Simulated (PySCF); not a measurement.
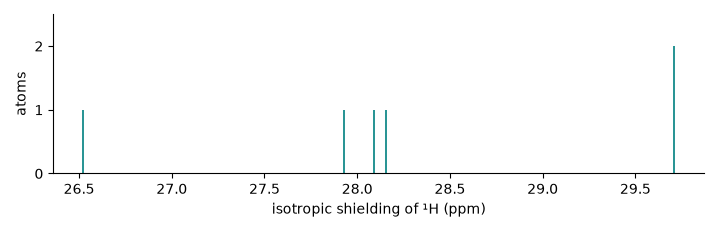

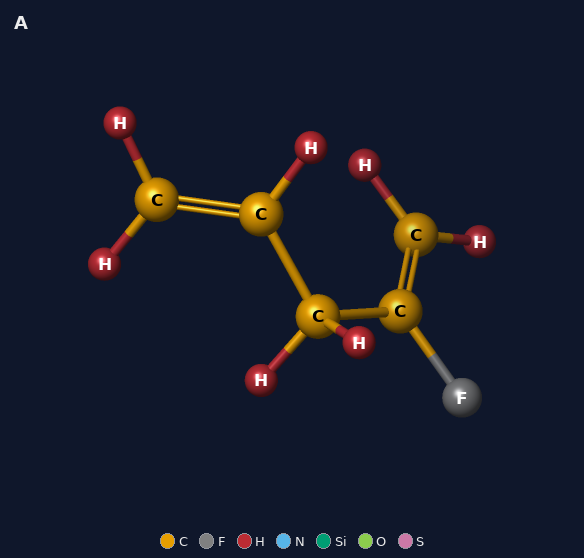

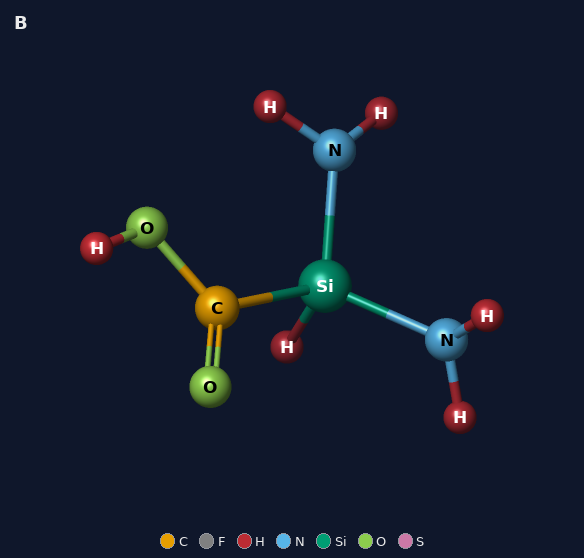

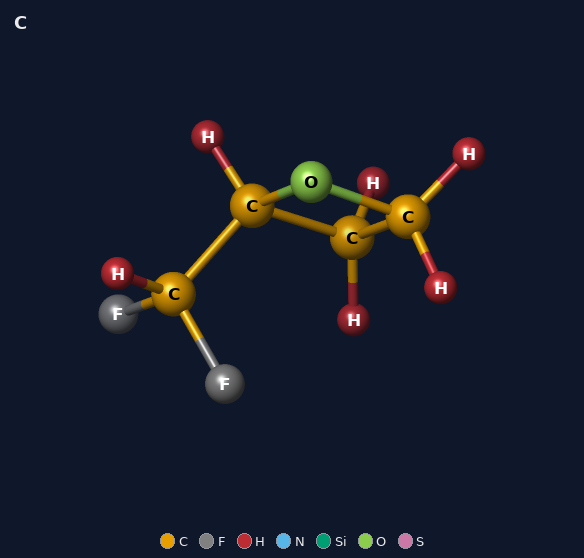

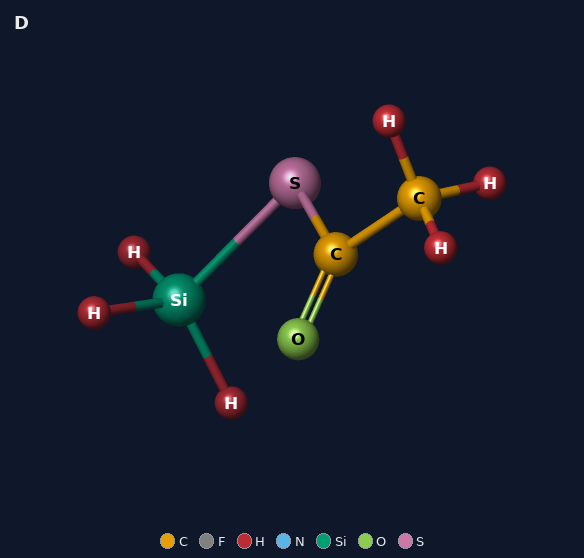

The sticks are computed shieldings of one of the molecules, for one fixed geometry (PBE0-D3(BJ)/def2-SVP) with near-equal lines merged to their mean. Low shielding means a high chemical shift. Method: GIAO PBE0/pcSseg-0 NMR shielding, non-relativistic, gas phase (PySCF 2.14.0).

Question: Match the spectrum to a structure.

Answer: C, `FC(F)[C@@H]1CCO1`. Its 6 H atoms give lines at 26.52, 27.93, 28.09, 28.16, 29.71 (2 atoms) ppm.

Timing: 4 timed runs behind this (PBE0/pcSseg-0 NMR shielding; inputs of 11 to 13 atoms) took 4.8 to 6.8 s of wall time each, on one thread of Arm Neoverse V1 or Arm Neoverse V2. The hosts were shared with other jobs.
